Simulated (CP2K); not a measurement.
**C5H6 (2-methyl-1-buten-3-yne): a chain of runs**

Wanted: energy and forces (CAM-B3LYP/pcseg-1), then energy and gradient (CAM-B3LYP/pcseg-1), then energy and gradient (CAM-B3LYP/pcseg-1), then energy and gradient (CAM-B3LYP/pcseg-1) of C5H6 (2-methyl-1-buten-3-yne). The setting varied is the cutoff. 

The results are computed with CP2K 2026.2.

3 further runs of the same task are left out: 3 set aside as unsound or not needed.

## (1) The system as given

C5H6 has 11 atoms, charge 0, and is taken as a singlet. As SMILES, `C#CC(=C)C`. Geometry: relaxed at PBE0-D4/def2-TZVP.

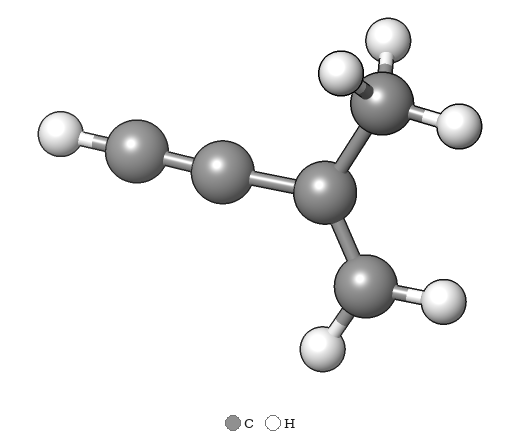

Viewed from a chosen angle; carbon grey, hydrogen white.

## (2) Energy and forces at CAM-B3LYP/pcseg-1 (run 4)

The input, run.inp:

```
&FORCE_EVAL
 METHOD QUICKSTEP
 &DFT
  BASIS_SET_FILE_NAME ./pcseg_1.basis
  POTENTIAL_FILE_NAME POTENTIAL
  ! Quickstep
  &QS
   METHOD GAPW
   EPS_DEFAULT 1.0E-10
  &END
  &MGRID
   CUTOFF 200
   REL_CUTOFF 50
   NGRIDS 4
  &END
  &POISSON
   PERIODIC NONE
   POISSON_SOLVER MULTIPOLE
  &END
  ! self-consistent field
  &SCF
   SCF_GUESS ATOMIC
   EPS_SCF 1.0E-06
   MAX_SCF 100
   ADDED_MOS 3
   &DIAGONALIZATION
    ALGORITHM STANDARD
   &END
   &MIXING
    METHOD DIRECT_P_MIXING
    ALPHA 0.4
   &END
  &END
  &XC
   &XC_FUNCTIONAL
    &HYB_GGA_XC_CAM_B3LYP
    &END
   &END
   ! exact exchange
   &HF
    FRACTION 1.0
    &SCREENING
     EPS_SCHWARZ 1.0E-09
    &END
    &INTERACTION_POTENTIAL
     POTENTIAL_TYPE MIX_CL
     SCALE_COULOMB 0.19
     SCALE_LONGRANGE 0.46
     OMEGA 0.33
    &END
    &MEMORY
     MAX_MEMORY 1750
    &END
   &END
  &END
  &PRINT
   &MOMENTS
    PERIODIC F
    REFERENCE COM
    MAX_MOMENT 1
   &END
   &MO ON
    ENERGIES T
    OCCUPATION_NUMBERS T
    NDIGITS 6
    &EACH
     QS_SCF 0
    &END
    ADD_LAST NUMERIC
   &END
   &HIRSHFELD OFF
   &END
  &END
 &END
 ! structure
 &SUBSYS
  ! box in angstrom
  &CELL
   ABC 10.7 11.7 9.5
   PERIODIC NONE
  &END
  &COORD
   C      3.994300     7.387900     5.549150
   C      4.552700     6.458300     5.028450
   C      5.266400     5.384400     4.420050
   C      4.621000     4.312800     3.954650
   C      6.755900     5.542100     4.342650
   H      3.486500     8.203000     6.007650
   H      5.164500     3.497000     3.492350
   H      3.544100     4.228500     4.024950
   H      7.182000     5.662500     5.342050
   H      7.018100     6.437300     3.773150
   H      7.213500     4.674500     3.866450
  &END
  &KIND C
   BASIS_SET pcseg-1
   POTENTIAL ALL
  &END
  &KIND H
   BASIS_SET pcseg-1
   POTENTIAL ALL
  &END
 &END
 &PRINT
  &FORCES ON
  &END
 &END
&END

&GLOBAL
 PROJECT run
 RUN_TYPE ENERGY_FORCE
 PRINT_LEVEL MEDIUM
&END
```

Launch:

```console
$ OMP_NUM_THREADS=2 cp2k.psmp run.inp > run.out
```

Output, cut to the lines that bear on the results:

```text
CP2K| version string:                                       CP2K version 2026.2
[...]
 GLOBAL| Method name                                                        CP2K
[...]
 GLOBAL| Run type                                                   ENERGY_FORCE
[...]
 DFT| Spin restricted Kohn-Sham (RKS) calculation                            RKS
 DFT| Multiplicity                                                             1
[...]
 DFT| Charge                                                                   0
[...]
 FUNCTIONAL| HYB_GGA_XC_CAM_B3LYP:
[...]
 QS| Method:                                                                GAPW
[...]
 QS| Density cutoff [a.u.]:                                                100.0
[...]
 QS| Relative density cutoff [a.u.]:                                        25.0
[...]
                             - Atoms:                                         11
[...]
                             - Spherical basis functions:                    100
[...]
 Number of electrons:                                                         36
[...]
     1 P_Mix/Diag. 0.40E+00    2.7     0.49109411      -195.1561858437 -1.95E+02
[...]
    14 DIIS/Diag.  0.16E-05    0.8     0.00000091      -193.8977841549 -1.44E-11
  *** SCF run converged in    14 steps ***
[...]
  Overlap energy of the core charge distribution:               0.00007593153046
  Self energy of the core charge distribution:               -154.02657684847242
  Core Hamiltonian energy:                                    -33.56380369236586
  Hartree energy:                                              63.27126315906879
  Exchange-correlation energy:                                 -7.99601626986677
  Hartree-Fock Exchange energy:                                -8.09594837558222
[...]
  Dipole moment [Debye]
    X=  0.4700519E+00 Y= -0.1558008E+00 Z= -0.1284038E+00  Total=      0.5115762
  Decoupling Energy:                                               0.0000082621
 ENERGY| Total FORCE_EVAL ( QS ) energy [hartree]           -193.897784154925148
 FORCES| Atomic forces [hartree/bohr]
 FORCES|   Atom     x               y               z               |f|
 FORCES|      1 -9.79698968E-04  2.24197246E-03  3.04978764E-03   3.90991755E-03
 FORCES|      2 -3.06024616E-03  6.52066832E-03 -7.83863626E-04   7.24559619E-03
 FORCES|      3  2.92187803E-03 -5.09695066E-03 -6.17019968E-03   8.51983811E-03
 FORCES|      4  1.07363666E-03 -1.21237984E-03 -2.88240289E-03   3.30617709E-03
 FORCES|      5 -3.57221655E-04  2.86253352E-03  8.75660307E-04   3.01471166E-03
 FORCES|      6 -2.31636437E-03  4.03501174E-03  2.41386865E-03   5.24152893E-03
 FORCES|      7  1.69129029E-03 -2.68285840E-03 -1.65357967E-03   3.57666294E-03
 FORCES|      8 -3.52791613E-03 -1.73167527E-04  3.71559110E-04   3.55165248E-03
 FORCES|      9  1.10780376E-03  5.64138344E-05  2.12188709E-03   2.39433007E-03
 FORCES|     10  7.37227961E-04  1.88036905E-03 -1.42579952E-03   2.47228581E-03
 FORCES|     11  1.46504680E-03 -1.94358794E-03 -1.17218041E-03   2.70146314E-03
 FORCES| Sum    -1.24456378E-03  6.48802457E-03 -5.25526300E-03
 FORCES| Total atomic force                                       8.44163438E-03
[...]
```

It took 21 s on 2 threads of Intel Xeon Platinum 8488C (Sapphire Rapids), shared host; peak memory 0.68 GiB.

## (3) Energy and forces at CAM-B3LYP/pcseg-1 (run 5)

The input, job.inp:

```
&FORCE_EVAL
  METHOD QUICKSTEP
  &DFT
    BASIS_SET_FILE_NAME ./pcseg_1.basis
    POTENTIAL_FILE_NAME POTENTIAL
    # Quickstep
    &QS
      METHOD GAPW
      EPS_DEFAULT 1.0E-10
    &END QS
    &MGRID
      CUTOFF 280
      REL_CUTOFF 50
      NGRIDS 4
    &END MGRID
    # no periodic images
    &POISSON
      PERIODIC NONE
      POISSON_SOLVER MULTIPOLE
    &END POISSON
    # self-consistent field
    &SCF
      SCF_GUESS ATOMIC
      EPS_SCF 1.0E-06
      MAX_SCF 100
      ADDED_MOS 3
      &DIAGONALIZATION
        ALGORITHM STANDARD
      &END DIAGONALIZATION
      &MIXING
        METHOD DIRECT_P_MIXING
        ALPHA 0.4
      &END MIXING
    &END SCF
    # functional
    &XC
      &XC_FUNCTIONAL
        &HYB_GGA_XC_CAM_B3LYP
        &END HYB_GGA_XC_CAM_B3LYP
      &END XC_FUNCTIONAL
      # exact exchange
      &HF
        FRACTION 1.0
        &SCREENING
          EPS_SCHWARZ 1.0E-09
        &END SCREENING
        &INTERACTION_POTENTIAL
          POTENTIAL_TYPE MIX_CL
          SCALE_COULOMB 0.19
          SCALE_LONGRANGE 0.46
          OMEGA 0.33
        &END INTERACTION_POTENTIAL
        &MEMORY
          MAX_MEMORY 1750
        &END MEMORY
      &END HF
    &END XC
    # extra output
    &PRINT
      &MOMENTS
        PERIODIC F
        REFERENCE COM
        MAX_MOMENT 1
      &END MOMENTS
      &MO ON
        ENERGIES T
        OCCUPATION_NUMBERS T
        NDIGITS 6
        &EACH
          QS_SCF 0
        &END EACH
        ADD_LAST NUMERIC
      &END MO
      &HIRSHFELD OFF
      &END HIRSHFELD
    &END PRINT
  &END DFT
  &SUBSYS
    # vacuum box
    &CELL
      ABC 10.7 11.7 9.5
      PERIODIC NONE
    &END CELL
    &COORD
      C      3.994300     7.387900     5.549150
      C      4.552700     6.458300     5.028450
      C      5.266400     5.384400     4.420050
      C      4.621000     4.312800     3.954650
      C      6.755900     5.542100     4.342650
      H      3.486500     8.203000     6.007650
      H      5.164500     3.497000     3.492350
      H      3.544100     4.228500     4.024950
      H      7.182000     5.662500     5.342050
      H      7.018100     6.437300     3.773150
      H      7.213500     4.674500     3.866450
    &END COORD
    &KIND C
      BASIS_SET pcseg-1
      POTENTIAL ALL
    &END KIND
    &KIND H
      BASIS_SET pcseg-1
      POTENTIAL ALL
    &END KIND
  &END SUBSYS
  &PRINT
    &FORCES ON
    &END FORCES
  &END PRINT
&END FORCE_EVAL

&GLOBAL
  PROJECT_NAME job
  RUN_TYPE ENERGY_FORCE
  PRINT_LEVEL MEDIUM
&END GLOBAL
```

Launch:

```console
$ OMP_NUM_THREADS=2 cp2k.psmp -i job.inp -o job.out
```

Output, cut to the lines that bear on the results:

```text
CP2K| version string:                                       CP2K version 2026.2
[...]
 GLOBAL| Method name                                                        CP2K
[...]
 GLOBAL| Run type                                                   ENERGY_FORCE
[...]
 DFT| Spin restricted Kohn-Sham (RKS) calculation                            RKS
 DFT| Multiplicity                                                             1
[...]
 DFT| Charge                                                                   0
[...]
 FUNCTIONAL| HYB_GGA_XC_CAM_B3LYP:
[...]
 QS| Method:                                                                GAPW
[...]
 QS| Density cutoff [a.u.]:                                                140.0
[...]
 QS| Relative density cutoff [a.u.]:                                        25.0
[...]
                             - Atoms:                                         11
[...]
                             - Spherical basis functions:                    100
[...]
 Number of electrons:                                                         36
[...]
     1 P_Mix/Diag. 0.40E+00    3.0     0.49109499      -195.1564755248 -1.95E+02
[...]
    14 DIIS/Diag.  0.16E-05    1.1     0.00000092      -193.8980674448 -1.46E-11
  *** SCF run converged in    14 steps ***
[...]
  Overlap energy of the core charge distribution:               0.00007593153046
  Self energy of the core charge distribution:               -154.02657684847242
  Core Hamiltonian energy:                                    -33.56385999558464
  Hartree energy:                                              63.27099718736903
  Exchange-correlation energy:                                 -7.99596394094227
  Hartree-Fock Exchange energy:                                -8.09594386990002
[...]
  Dipole moment [Debye]
    X=  0.4701101E+00 Y= -0.1558181E+00 Z= -0.1282923E+00  Total=      0.5116070
  Decoupling Energy:                                               0.0000082607
 ENERGY| Total FORCE_EVAL ( QS ) energy [hartree]           -193.898067444780793
[...]
```

Wall time 26 s (2 threads of Intel Xeon Platinum 8488C (Sapphire Rapids), shared host); peak memory 0.87 GiB.

## (4) Energy and forces at CAM-B3LYP/pcseg-1 (run 6)

The input, mol.inp:

```
&GLOBAL
  PROJECT mol
  RUN_TYPE ENERGY_FORCE
  PRINT_LEVEL MEDIUM
&END

&FORCE_EVAL
  METHOD QS
  &DFT
    BASIS_SET_FILE_NAME ./pcseg_1.basis
    POTENTIAL_FILE_NAME POTENTIAL
    CHARGE 0
    MULTIPLICITY 1
    # Quickstep
    &QS
      METHOD GAPW
      EPS_DEFAULT 1.0E-10
    &END
    # plane-wave cutoff in Ry
    &MGRID
      CUTOFF 400
      REL_CUTOFF 50
      NGRIDS 4
    &END
    # isolated system
    &POISSON
      PERIODIC NONE
      POISSON_SOLVER MULTIPOLE
    &END
    &SCF
      SCF_GUESS ATOMIC
      EPS_SCF 1.0E-06
      MAX_SCF 100
      ADDED_MOS 3
      &DIAGONALIZATION
        ALGORITHM STANDARD
      &END
      &MIXING
        METHOD DIRECT_P_MIXING
        ALPHA 0.4
      &END
    &END
    # exchange and correlation
    &XC
      &XC_FUNCTIONAL
        &HYB_GGA_XC_CAM_B3LYP
        &END
      &END
      &HF
        FRACTION 1.0
        &SCREENING
          EPS_SCHWARZ 1.0E-09
          SCREEN_ON_INITIAL_P F
        &END
        &INTERACTION_POTENTIAL
          POTENTIAL_TYPE MIX_CL
          SCALE_COULOMB 0.19
          SCALE_LONGRANGE 0.46
          OMEGA 0.33
        &END
        &MEMORY
          MAX_MEMORY 1750
        &END
      &END
    &END
    # extra output
    &PRINT
      &MOMENTS
        PERIODIC F
        REFERENCE COM
        MAX_MOMENT 1
      &END
      &MO ON
        ENERGIES T
        OCCUPATION_NUMBERS T
        NDIGITS 6
        &EACH
          QS_SCF 0
        &END
        ADD_LAST NUMERIC
      &END
      &HIRSHFELD OFF
      &END
    &END
  &END
  &SUBSYS
    &CELL
      ABC [angstrom] 10.7 11.7 9.5
      PERIODIC NONE
    &END
    &COORD
      C      3.994300     7.387900     5.549150
      C      4.552700     6.458300     5.028450
      C      5.266400     5.384400     4.420050
      C      4.621000     4.312800     3.954650
      C      6.755900     5.542100     4.342650
      H      3.486500     8.203000     6.007650
      H      5.164500     3.497000     3.492350
      H      3.544100     4.228500     4.024950
      H      7.182000     5.662500     5.342050
      H      7.018100     6.437300     3.773150
      H      7.213500     4.674500     3.866450
    &END
    &KIND C
      BASIS_SET pcseg-1
      POTENTIAL ALL
    &END
    &KIND H
      BASIS_SET pcseg-1
      POTENTIAL ALL
    &END
  &END
  &PRINT
    &FORCES ON
    &END
  &END
&END
```

Launch:

```console
$ OMP_NUM_THREADS=2 cp2k.psmp -i mol.inp -o mol.out
```

Output, cut to the lines that bear on the results:

```text
CP2K| version string:                                       CP2K version 2026.2
[...]
 GLOBAL| Method name                                                        CP2K
[...]
 GLOBAL| Run type                                                   ENERGY_FORCE
[...]
 DFT| Spin restricted Kohn-Sham (RKS) calculation                            RKS
 DFT| Multiplicity                                                             1
[...]
 DFT| Charge                                                                   0
[...]
 FUNCTIONAL| HYB_GGA_XC_CAM_B3LYP:
[...]
 QS| Method:                                                                GAPW
[...]
 QS| Density cutoff [a.u.]:                                                200.0
[...]
 QS| Relative density cutoff [a.u.]:                                        25.0
[...]
                             - Atoms:                                         11
[...]
                             - Spherical basis functions:                    100
[...]
 Number of electrons:                                                         36
[...]
     1 P_Mix/Diag. 0.40E+00    4.0     0.49109770      -195.1564819629 -1.95E+02
[...]
    14 DIIS/Diag.  0.16E-05    3.1     0.00000092      -193.8980735068 -1.43E-11
  *** SCF run converged in    14 steps ***
[...]
  Overlap energy of the core charge distribution:               0.00007593153046
  Self energy of the core charge distribution:               -154.02657684847242
  Core Hamiltonian energy:                                    -33.56386211492143
  Hartree energy:                                              63.27099305602231
  Exchange-correlation energy:                                 -7.99596320787268
  Hartree-Fock Exchange energy:                                -8.09594375238357
[...]
  Dipole moment [Debye]
    X=  0.4701147E+00 Y= -0.1558159E+00 Z= -0.1282945E+00  Total=      0.5116111
  Decoupling Energy:                                               0.0000082609
 ENERGY| Total FORCE_EVAL ( QS ) energy [hartree]           -193.898073506809169
[...]
```

It took 49 s on 2 threads of Intel Xeon Platinum 8488C (Sapphire Rapids), shared host; peak memory 1.3 GiB.

## (5) Energy and gradient at CAM-B3LYP/pcseg-1 (run 7)

The input, run.inp:

```
&GLOBAL
  PROJECT run
  RUN_TYPE ENERGY_FORCE
  PRINT_LEVEL MEDIUM
&END

&FORCE_EVAL
  METHOD QUICKSTEP
  &DFT
    BASIS_SET_FILE_NAME ./pcseg_1.basis
    POTENTIAL_FILE_NAME POTENTIAL
    &QS
      METHOD GAPW
      EPS_DEFAULT 1.0E-10
    &END
    &MGRID
      CUTOFF 550
      REL_CUTOFF 50
      NGRIDS 4
    &END
    &POISSON
      PERIODIC NONE
      POISSON_SOLVER MULTIPOLE
    &END
    # SCF settings
    &SCF
      SCF_GUESS ATOMIC
      EPS_SCF 1.0E-06
      MAX_SCF 100
      ADDED_MOS 3
      &DIAGONALIZATION
        ALGORITHM STANDARD
      &END
      &MIXING
        METHOD DIRECT_P_MIXING
        ALPHA 0.4
      &END
    &END
    &XC
      &XC_FUNCTIONAL
        &HYB_GGA_XC_CAM_B3LYP
        &END
      &END
      # exact exchange
      &HF
        FRACTION 1.0
        &SCREENING
          EPS_SCHWARZ 1.0E-09
        &END
        &INTERACTION_POTENTIAL
          POTENTIAL_TYPE MIX_CL
          SCALE_COULOMB 0.19
          SCALE_LONGRANGE 0.46
          OMEGA 0.33
        &END
        &MEMORY
          MAX_MEMORY 1750
        &END
      &END
    &END
    # extra output
    &PRINT
      &MOMENTS
        PERIODIC F
        REFERENCE COM
        MAX_MOMENT 1
      &END
      &MO ON
        ENERGIES T
        OCCUPATION_NUMBERS T
        NDIGITS 6
        &EACH
          QS_SCF 0
        &END
        ADD_LAST NUMERIC
      &END
      &HIRSHFELD OFF
      &END
    &END
  &END
  # atoms, cell and kinds
  &SUBSYS
    # box in angstrom
    &CELL
      ABC 10.7 11.7 9.5
      PERIODIC NONE
    &END
    &COORD
      C      3.994300     7.387900     5.549150
      C      4.552700     6.458300     5.028450
      C      5.266400     5.384400     4.420050
      C      4.621000     4.312800     3.954650
      C      6.755900     5.542100     4.342650
      H      3.486500     8.203000     6.007650
      H      5.164500     3.497000     3.492350
      H      3.544100     4.228500     4.024950
      H      7.182000     5.662500     5.342050
      H      7.018100     6.437300     3.773150
      H      7.213500     4.674500     3.866450
    &END
    &KIND C
      BASIS_SET pcseg-1
      POTENTIAL ALL
    &END
    &KIND H
      BASIS_SET pcseg-1
      POTENTIAL ALL
    &END
  &END
  # extra output
  &PRINT
    &FORCES ON
    &END
  &END
&END
```

Launch:

```console
$ OMP_NUM_THREADS=2 cp2k.psmp run.inp > run.out
```

Output, cut to the lines that bear on the results:

```text
CP2K| version string:                                       CP2K version 2026.2
[...]
 GLOBAL| Method name                                                        CP2K
[...]
 GLOBAL| Run type                                                   ENERGY_FORCE
[...]
 DFT| Spin restricted Kohn-Sham (RKS) calculation                            RKS
 DFT| Multiplicity                                                             1
[...]
 DFT| Charge                                                                   0
[...]
 FUNCTIONAL| HYB_GGA_XC_CAM_B3LYP:
[...]
 QS| Method:                                                                GAPW
[...]
 QS| Density cutoff [a.u.]:                                                275.0
[...]
 QS| Relative density cutoff [a.u.]:                                        25.0
[...]
                             - Atoms:                                         11
[...]
                             - Spherical basis functions:                    100
[...]
 Number of electrons:                                                         36
[...]
     1 P_Mix/Diag. 0.40E+00    7.4     0.49109497      -195.1564817103 -1.95E+02
[...]
    14 DIIS/Diag.  0.16E-05    3.9     0.00000092      -193.8980732608 -1.45E-11
  *** SCF run converged in    14 steps ***
[...]
  Overlap energy of the core charge distribution:               0.00007593153046
  Self energy of the core charge distribution:               -154.02657684847242
  Core Hamiltonian energy:                                    -33.56386116047807
  Hartree energy:                                              63.27099139864548
  Exchange-correlation energy:                                 -7.99596299604454
  Hartree-Fock Exchange energy:                                -8.09594370369945
[...]
  Dipole moment [Debye]
    X=  0.4701122E+00 Y= -0.1558152E+00 Z= -0.1282929E+00  Total=      0.5116082
  Decoupling Energy:                                               0.0000082608
 ENERGY| Total FORCE_EVAL ( QS ) energy [hartree]           -193.898073260846274
[...]
```

Wall time 79 s (2 threads of Intel Xeon Platinum 8488C (Sapphire Rapids), shared host); peak memory 1.9 GiB.

## (6) The series

```tsv
run	cutoff	energy (Eh)	dipole moment (D)	HOMO energy (eV)	LUMO energy (eV)	wall time
4	200	-193.897784	0.51	-8.24	0.48	21 s
5	280	-193.898067	0.51	-8.24	0.48	26 s
6	400	-193.898074	0.51	-8.24	0.48	49 s
7	550	-193.898073	0.51	-8.24	0.48	79 s
```

Convergence of the total energy of singlet C5H6 with the cutoff, against the last point:

```tsv
cutoff	from the last (mEh)	wall time
200 Ry	+0.289	21 s
280 Ry	+0.006	26 s
400 Ry	-0.000	49 s
550 Ry	+0.000	79 s
```

Convergence of the dipole moment of singlet C5H6 with the cutoff, against the last point:

```tsv
cutoff	from the last (D)	wall time
200 Ry	-0.0000	21 s
280 Ry	-0.0000	26 s
400 Ry	+0.0000	49 s
550 Ry	+0.0000	79 s
```

## (7) What came out

| quantity | value |
| --- | --- |
| run 7, CAM-B3LYP/pcseg-1: total energy | -193.89807 Eh |
| run 7, CAM-B3LYP/pcseg-1: dipole moment | 0.51 D |
| run 7, CAM-B3LYP/pcseg-1: HOMO energy | -8.24 eV |
| run 7, CAM-B3LYP/pcseg-1: LUMO energy | 0.48 eV |
| run 7, CAM-B3LYP/pcseg-1: HOMO–LUMO gap | 8.72 eV |
| run 7, CAM-B3LYP/pcseg-1: largest force on an atom | 0.333 eV/Å |

**Reading.** For the total energy of singlet C5H6 to stay within 0.1 mEh of the last point, 280 Ry is the first point of the series from which all later ones do (26 s against 79 s). Over the runs the total energy spans 0.008 eV, nearly all of it from run 4, CAM-B3LYP/pcseg-1, which stands apart from the rest. All runs together took 2.9 min, the longest 79 s.
